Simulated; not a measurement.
# singlet [H2O]2+ at 6 levels

We compute a comparison of 6 runs (B2PLYP/6-31G*, BLYP/6-31G*, SVWN5/6-31G*, wB97X/6-31G*, CCSDTQ/3-21G, CCSD(T)/6-31G*) of singlet [H2O]2+. 

The calculation is run with an electronic-structure code.

6 further runs of the same task are left out: 2 that didn't finish, 4 set aside as unsound or not needed.

## Step 1: The molecule

[H2O]2+ has 3 atoms, charge +2, and is taken as a singlet. As SMILES of the parent species, `[OH2+]`. Geometry: relaxed at GFN2-xTB. That shape belongs to the parent species and isn't relaxed for this state.

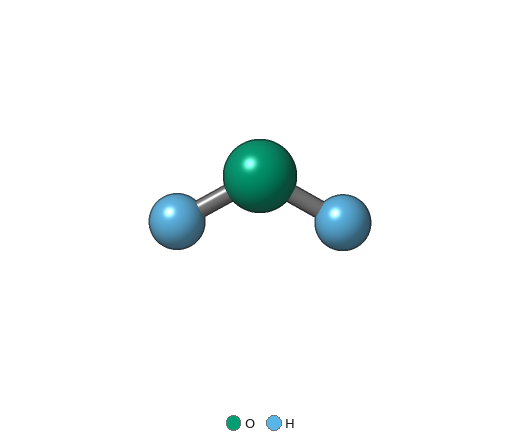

Viewed from a chosen angle; oxygen teal, hydrogen blue.

## Step 2: The energy at B2PLYP/6-31G(d) (spherical functions) (run 1)

The input, run.yaml:

```yaml
crystal:
  periodic: [false, false, false]
  atoms:
    - {symbol: O, position_ang: [-0.257730, 0.170410, -0.119700]}
    - {symbol: H, position_ang: [0.490020, 0.658280, 0.340630]}
    - {symbol: H, position_ang: [-0.232290, -0.828700, -0.220940]}
basis:
  gaussian: {orbitals: 6-31G_st_-spherical.json}
correlation: {frozen_orbitals: {H: 0, O: 1}}
hamiltonian: {xc: {name: B2PLYP}}
total_charge: 2
accuracy: high
```

The basis set 6-31G* is read from a file made from the Basis Set Exchange's data (not shown).

Command:

```sh
$ dft run run.yaml --threads 1 --pin off --max-ram 2610MiB --events-out events.jsonl --progress --plain --runs-dir runs
```

The log of the run:

```text
Warning: RAYON_NUM_THREADS=1 ignored (pool sized by the plan → 1); use --threads N
Functional definition: B2PLYP
  name "B2PLYP"
  parameter a = 0.53
  parameter c = 0.27
  exchange = (1 - a)*b88_x + a*exact_x
  correlation = (1 - c)*lyp_c + c*(mp2_os + mp2_ss)
300 factors; integrals over basis functions are off by at most 3.5e-9 eV
mean field evaluation 1: about -2031.5898 eV, gradient 4.5e1 eV
mean field evaluation 2: about -2031.5860 eV, gradient 4.5e1 eV
mean field evaluation 4: about -2035.4782 eV, gradient 3.5e-1 eV
mean field evaluation 8: about -2035.4771 eV, gradient 4.3e-3 eV
mean field evaluation 16: about -2035.4771 eV, gradient 1.7e-8 eV
mean field -2035.47710781 eV, -74.8024040162 hartree, gradient 1.6e-8 eV, S^2 0.000000; 0 other end points of the search recorded, 0 dependent functions left out; unrestricted orbitals would lower it
1 core orbitals not correlated: weight in the atoms' cores, before any rotation towards them, 1.000 or more for the frozen orbitals, at most 0.000 for the correlated occupied ones
reference -2035.47711779 eV, -74.8024043829 hartree; 3, 3 occupied and 14, 14 virtual orbitals, 300 factors
second order -3.63975701 eV of doubles, -0.00000000 eV of singles
Total energy: -2036.45985219 eV, -74.8385192057 hartree
```

Run time: 0.52 s. Hardware: 1 thread of Arm Neoverse V2, shared host.

## Step 3: A single-point energy at BLYP/6-31G(d) (spherical functions) (run 2)

The input, run.yaml:

```yaml
basis:
  gaussian:
    orbitals: 6-31G_st_-spherical.json
crystal:
  periodic: [false, false, false]
  atoms:
    - symbol: O
      position_ang: [-0.257730, 0.170410, -0.119700]
    - symbol: H
      position_ang: [0.490020, 0.658280, 0.340630]
    - symbol: H
      position_ang: [-0.232290, -0.828700, -0.220940]
accuracy: high
total_charge: 2
hamiltonian:
  xc: {name: BLYP}
```

The basis set 6-31G* is read from a file made from the Basis Set Exchange's data (not shown).

Command:

```sh
$ dft run run.yaml --threads 1 --pin off --max-ram 2610MiB --events-out events.jsonl --progress --plain --runs-dir runs
```

The log of the run:

```text
Warning: RAYON_NUM_THREADS=1 ignored (pool sized by the plan → 1); use --threads N
Functional definition: BLYP
  name "BLYP"
  parameter beta = 0.0042
  parameter a = 0.04918
  parameter b = 0.132
  parameter c = 0.2533
  parameter d = 0.349
  exchange = b88_x(beta = beta)
  correlation = lyp_c(a = a, b = b, c = c, d = d)
300 factors; integrals over basis functions are off by at most 3.5e-9 eV
mean field evaluation 1: about -2029.0956 eV, gradient 6.5e1 eV
mean field evaluation 2: about -2025.8140 eV, gradient 7.0e1 eV
mean field evaluation 4: about -2034.5831 eV, gradient 1.7e1 eV
mean field evaluation 8: about -2034.7551 eV, gradient 1.4e1 eV
mean field evaluation 16: about -2037.8059 eV, gradient 2.0e-5 eV
mean field -2037.80594047 eV, -74.8879870379 hartree, gradient 1.7e-8 eV, S^2 0.000000; 0 other end points of the search recorded, 0 dependent functions left out
reference -2037.80596136 eV, -74.8879878056 hartree; 4, 4 occupied and 14, 14 virtual orbitals, 300 factors
Total energy: -2037.80596136 eV, -74.8879878056 hartree
```

Wall time 0.4 s (1 thread of Arm Neoverse V2, shared host).

Run 3 isn't shown in full; the table further down has it.

## Step 4: The energy at wB97X/6-31G(d) (spherical functions) (run 4)

The input, in.yaml:

```yaml
basis:
  gaussian: {orbitals: 6-31G_st_-spherical.json}
crystal:
  periodic: [false, false, false]
  atoms:
    - {symbol: O, position_ang: [-0.257730, 0.170410, -0.119700]}
    - {symbol: H, position_ang: [0.490020, 0.658280, 0.340630]}
    - {symbol: H, position_ang: [-0.232290, -0.828700, -0.220940]}
accuracy: high
magnetization: {spin_polarized: false, initial_magnetization: 0}
hamiltonian: {xc: {name: wB97X}}
total_charge: 2
```

The basis set 6-31G* is read from a file made from the Basis Set Exchange's data (not shown).

Command:

```sh
$ dft run in.yaml --threads 1 --pin off --max-ram 2610MiB --events-out events.jsonl --progress --plain --runs-dir runs
```

The log of the run:

```text
Warning: RAYON_NUM_THREADS=1 ignored (pool sized by the plan → 1); use --threads N
Functional definition: wB97X
  name "wB97X"
  parameter omega = 0.3/bohr
  parameter cx = 0.157706
  parameter cx1 = 0.726479
  parameter cx2 = 1.04760
  parameter cx3 = -5.70635
  parameter cx4 = 13.2794
  parameter css1 = -4.33879
  parameter css2 = 18.2308
  parameter css3 = -31.7430
  parameter css4 = 17.2901
  parameter cos1 = 2.37031
  parameter cos2 = -11.3995
  parameter cos3 = 6.58405
  parameter cos4 = -3.78132
  exchange = spin_sum(e_x_unif_sr(omega)*poly(b97_u_x, 1 - cx, cx1, cx2, cx3, cx4)) + cx*exact_x_sr(omega)
      + exact_x_lr(omega)
  correlation = spin_sum(e_c_pw_same_spin*poly(b97_u_same, 1, css1, css2, css3, css4))
      + integral(e_c_pw_opposite_spin*poly(b97_u_opposite, 1, cos1, cos2, cos3, cos4))
300 factors; integrals over basis functions are off by at most 3.5e-9 eV
116 factors; integrals over basis functions are off by at most 1.5e-9 eV
mean field evaluation 1: about -2033.3488 eV, gradient 4.7e1 eV
mean field evaluation 2: about -2036.6488 eV, gradient 2.4e1 eV
mean field evaluation 4: about -2037.7042 eV, gradient 5.0e-1 eV
mean field evaluation 8: about -2037.6998 eV, gradient 7.3e-3 eV
mean field evaluation 16: about -2037.6998 eV, gradient 8.7e-8 eV
mean field -2037.69980923 eV, -74.8840867868 hartree, gradient 6.8e-9 eV, S^2 0.000000; 0 other end points of the search recorded, 0 dependent functions left out
reference -2037.69980820 eV, -74.8840867489 hartree; 4, 4 occupied and 14, 14 virtual orbitals, 300 factors
Total energy: -2037.69980820 eV, -74.8840867489 hartree
```

Run time: 1.5 s. Hardware: 1 thread of Arm Neoverse V2, shared host; peak memory 0.13 GiB.

Run 5 isn't shown in full; the table further down has it.

## Step 5: The energy at CCSD(T)/6-31G(d) (spherical functions) (run 6)

The input, run.yaml:

```yaml
crystal:
  periodic: [false, false, false]
  atoms:
    - symbol: O
      position_ang: [-0.257730, 0.170410, -0.119700]
    - symbol: H
      position_ang: [0.490020, 0.658280, 0.340630]
    - symbol: H
      position_ang: [-0.232290, -0.828700, -0.220940]
basis:
  gaussian: {orbitals: 6-31G_st_-spherical.json}
accuracy: high
correlation: {method: ccsd_t, frozen_orbitals: {H: 0, O: 1}}
total_charge: 2
scf: {omitted_lower_state_checks: [cluster_reference, increment]}
```

The basis set 6-31G* is read from a file made from the Basis Set Exchange's data (not shown).

Command:

```sh
$ dft run run.yaml --threads 1 --pin off --max-ram 2610MiB --events-out events.jsonl --progress --plain --runs-dir runs
```

The log of the run:

```text
Warning: RAYON_NUM_THREADS=1 ignored (pool sized by the plan → 1); use --threads N
Functional definition: HF
  name "HF"
  exchange = exact_x
  correlation = 0
these checks for a lower state are left out or cut short: cluster_reference, increment
300 factors; integrals over basis functions are off by at most 3.5e-9 eV
mean field evaluation 1: about -2028.2339 eV, gradient 2.9e1 eV
mean field evaluation 2: about -2028.2340 eV, gradient 2.9e1 eV
mean field evaluation 4: about -2029.8685 eV, gradient 6.9e-1 eV
mean field evaluation 8: about -2029.8690 eV, gradient 3.6e-4 eV
mean field -2029.86902947 eV, -74.5963109382 hartree, gradient 1.3e-8 eV, S^2 0.000000; 0 other end points of the search recorded, 0 dependent functions left out; unrestricted orbitals would lower it
1 core orbitals not correlated: weight in the atoms' cores, before any rotation towards them, 1.000 or more for the frozen orbitals, at most 0.000 for the correlated occupied ones
reference -2029.86902947 eV, -74.5963109382 hartree; 3, 3 occupied and 14, 14 virtual orbitals, 300 factors
second order -2.98796766 eV of doubles, -0.00000000 eV of singles
cycle   1  -3.42999993 eV  change   -4.4e-1 eV  update   4.5e-2
cycle   2  -3.63297569 eV  change   -2.0e-1 eV  update   2.5e-2
cycle   3  -3.68706895 eV  change   -5.4e-2 eV  update   1.6e-2
cycle   4  -3.72110254 eV  change   -3.4e-2 eV  update   1.1e-2
cycle   5  -3.74737943 eV  change   -2.6e-2 eV  update   5.5e-3
cycle   6  -3.75227889 eV  change   -4.9e-3 eV  update   1.7e-3
cycle   7  -3.75259073 eV  change   -3.1e-4 eV  update   4.3e-4
cycle   8  -3.75251882 eV  change    7.2e-5 eV  update   1.8e-4
cycle   9  -3.75260328 eV  change   -8.4e-5 eV  update   7.2e-5
cycle  10  -3.75261502 eV  change   -1.2e-5 eV  update   1.3e-5
cycle  11  -3.75261297 eV  change    2.0e-6 eV  update   2.8e-6
cycle  12  -3.75261405 eV  change   -1.1e-6 eV  update   4.0e-7
cycle  13  -3.75261480 eV  change   -7.5e-7 eV  update   1.2e-7
cycle  14  -3.75261486 eV  change   -6.5e-8 eV  update   3.0e-8
cycle  15  -3.75261480 eV  change    6.6e-8 eV  update   2.5e-8
cycle  16  -3.75261455 eV  change    2.5e-7 eV  update   6.8e-8
cycle  17  -3.75261442 eV  change    1.2e-7 eV  update   3.8e-8
cycle  18  -3.75261437 eV  change    5.1e-8 eV  update   2.2e-8
cycle  19  -3.75261432 eV  change    5.2e-8 eV  update   1.4e-8
cycle  20  -3.75261431 eV  change    1.4e-8 eV  update   4.5e-9
cycle  21  -3.75261431 eV  change    1.9e-9 eV  update  5.8e-10
cycle  22  -3.75261431 eV  change   1.9e-10 eV  update  1.5e-10
perturbative correction -0.08333699 eV, -0.0030625779 hartree
Total energy: -2033.70498076 eV, -74.7372795483 hartree
Checks for a lower state left out: cluster_reference, increment
```

Wall time 0.14 s (1 thread of Arm Neoverse V2, shared host).

## Step 6: All runs side by side

| run | level | frozen core orbitals | energy (Eh) | wall time |
| --- | --- | --- | --- | --- |
| 1 | B2PLYP/6-31G* (spherical functions) | 1 | -74.838519 | 0.52 s |
| 2 | BLYP/6-31G* (spherical functions) | – | -74.887988 | 0.4 s |
| 3 | SVWN5/6-31G* (spherical functions) | – | -74.316967 | 0.28 s |
| 4 | wB97X/6-31G* (spherical functions) | – | -74.884087 | 1.5 s |
| 5 | CCSDTQ/3-21G | 1 | -74.290776 | 1 s |
| 6 | CCSD(T)/6-31G* (spherical functions) | 1 | -74.737280 | 0.14 s |

## Step 7: Summary of results

```
                                         quantity         value
                              run 6: total energy  -74.73728 Eh
run 6: correlation energy (1 core orbital frozen)    -141.0 mEh
                            run 6: (T) correction     -3.06 mEh
                             run 6: T1 diagnostic         0.007
```

In words: Totals of different functionals can't be ranked against each other. In runs 1, 5, 6 the log says that unrestricted orbitals would lower the reference, so the values rest on an unstable closed-shell determinant (other closed-shell runs at this shape may share the fault). All runs together took 3.9 s, the longest 1.5 s.
